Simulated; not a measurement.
Input of the run:

```
crystal:
  lattice:
    - [2.676042, 4.690172, -0.047074]
    - [-2.538742, 4.610902, 0.011178]
    - [-0.096502, -3.118409, 4.568208]
  atoms:
    - { symbol: Sn, position: [0.060369, 0.017254, 0.011577] }
    - { symbol: Mn, position: [0.499038, 0.520899, 0.520052], spin: 4.5, spin_axis: [0.49555, 0.86853, -0.00872] }
    - { symbol: F, position: [0.471137, 0.769483, 0.293718] }
    - { symbol: F, position: [0.077665, 0.422976, 0.292442] }
    - { symbol: F, position: [0.858028, 0.979827, 0.245385] }
    - { symbol: F, position: [0.573298, 0.205004, 0.792581] }
    - { symbol: F, position: [0.969005, 0.525764, 0.717928] }
    - { symbol: F, position: [0.203306, 0.027487, 0.740108] }
kpoints:
  mp_grid: { grid: [4, 4, 4], shift: [0.0, 0.5, 0.0] }
magnetization:
  noncollinear: true
  spin_orbit: true
scf:
  occupations: { method: fermi_dirac }
  lower_state_search: "off"
  max_iter: 200
hamiltonian:
  pseudopotentials: { kind: paw_fr }
  xc: pbe
basis:
  ecutwfc: 420
  fft_grid_basis: typed
output:
  forces: true
  stress: true
  eigenvalues: true
  bader: true
  populations: true
  elf: true
  write_potential: true
  volumetric_format: npy
  dos:
    e_range: [-12, 8]
    de: 0.05
    projected: { site_lists: { F: [F], Mn: [Mn], Sn: [Sn] } }
    method: { smearing: { sigma: 0.1, scheme: gaussian } }
checkpoint:
  read: saved_state
```

What Bader charges does it give?

The Bader charges are Sn +2.50 e, Mn +1.60 e and F −0.68 e. Summed over the cell, Sn gives up most (2.5 e) and F takes most (4.1 e). F has the largest basins, 14.1 Å³ on average, and Sn the smallest, 12.5 Å³.

The run is magnetic, with a net spin moment of 5.0 μB a cell, so time reversal doesn't pair the spinor levels. The atoms aren't at rest in this cell (largest force 3.8 eV/Å), so the relaxed material can differ. The cell is at −7 GPa in this functional.

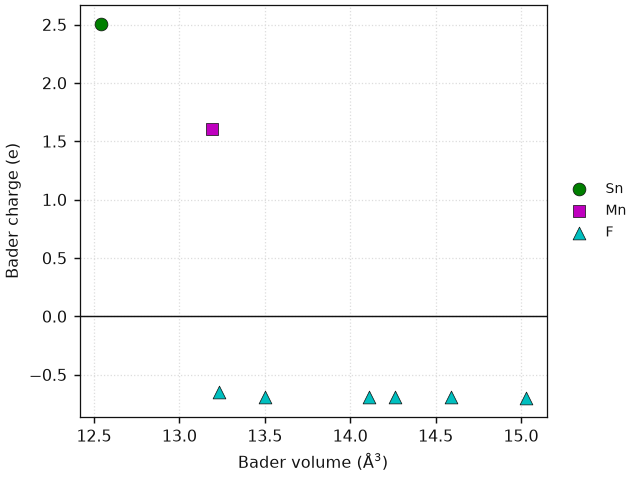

Bader charges of the atoms (positive: electrons lost), against the volumes of their basins.

Figure made from data computed with an electronic-structure code.

Time and hardware: the run behind this (8 atoms in its input) took 47 s (wall time) on 4 threads (processor not recorded). The program was a development build.
